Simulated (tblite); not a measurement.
**GFN2-xTB run of C2H5BS (SMILES SC1BC1)**

Aim: the polarisability of C2H5BS. The job is set up through a Python script.

The calculation is run with tblite 0.8.0.

11 further runs of the same task are left out: 11 set aside as unsound or not needed.

## Step 1: The molecule

C2H5BS has 9 atoms, charge 0, and is taken as a singlet. As SMILES, `SC1BC1`. The shape is that of a GFN2-xTB optimisation. This is one conformer, not always the lowest.

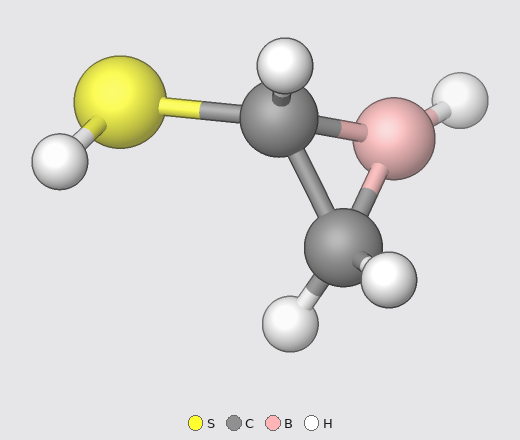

The structure, seen from a chosen angle (sulfur yellow, carbon grey, boron pink, hydrogen white).

## Step 2: The polarisability at GFN2-xTB

molecule.xyz reads:

```xyz
9

S     -0.422870     0.500190    -1.889750
C      0.292440     0.487920    -0.217660
B      1.088470    -0.734520     0.276900
C     -0.314000    -0.446940     0.823300
H     -1.526430     1.182480    -1.570980
H      0.518250     1.501650     0.089130
H      2.015850    -1.410800     0.186160
H     -1.148220    -1.060590     0.504000
H     -0.503510    -0.019380     1.798900
```

run.py reads:

```python
# GFN2-xTB finite-field polarizability
import json
import numpy as np
from tblite.interface import Calculator
from tblite.library import ffi
from tblite.interface import symbols_to_numbers

symbols = list(map(str, np.loadtxt("molecule.xyz", skiprows=2, usecols=0, dtype=str, ndmin=1)))
numbers = np.array(symbols_to_numbers(symbols))
positions = np.loadtxt("molecule.xyz", skiprows=2, usecols=(1, 2, 3), ndmin=2) / 0.529177210903

def dipole(field):
    tb = Calculator("GFN2-xTB", numbers, positions, charge=0, uhf=0)
    tb.set("verbosity", 0)
    tb.set("accuracy", 0.01)
    tb.add("electric-field", ffi.new("double[3]", list(field)))
    return tb.singlepoint()

F = 0.001  # field step, atomic units
sp = dipole([0.0, 0.0, 0.0])
alpha = np.array([(dipole(F * v).get('dipole') - dipole(-F * v).get('dipole')) / (2 * F) for v in np.eye(3)])
print(f"E = {sp.get('energy'):.8f} Eh")
print("polarizability tensor (bohr^3)")
for row in alpha:
    print("".join(f"{v:12.4f}" for v in row))
w = np.linalg.eigvalsh((alpha + alpha.T) / 2)
print("principal values", np.round(w, 3), " isotropic %.3f" % w.mean())
out = {k: np.asarray(sp.get(k)).tolist() for k in ("energy", "gradient", "charges", "dipole", "orbital-energies", "orbital-occupations")}
out.update(symbols=symbols, positions=(positions * 0.529177210903).tolist(), alpha=alpha.tolist())
json.dump(out, open("results.json", "w"))
```

Command:

```sh
$ python run.py
```

The program printed:

```text
E = -11.23808714 Eh
polarizability tensor (bohr^3)
     45.9700     -4.2448      5.3161
     -4.2449     40.1550     -2.7522
      5.3162     -2.7525     53.5918
principal values [37.917 44.336 57.463]  isotropic 46.572
```

Wall time 0.29 s (1 thread of Intel Xeon at 2.70GHz, shared host).

## Step 3: Outcome

Level: GFN2-xTB.

```
                  quantity         value
              total energy  -11.23809 Eh
             dipole moment        2.55 D
               HOMO energy      -9.87 eV
               LUMO energy      -7.38 eV
             HOMO–LUMO gap       2.50 eV
  largest force on an atom    0.014 eV/Å
mean static polarisability    46.6 bohr³
```
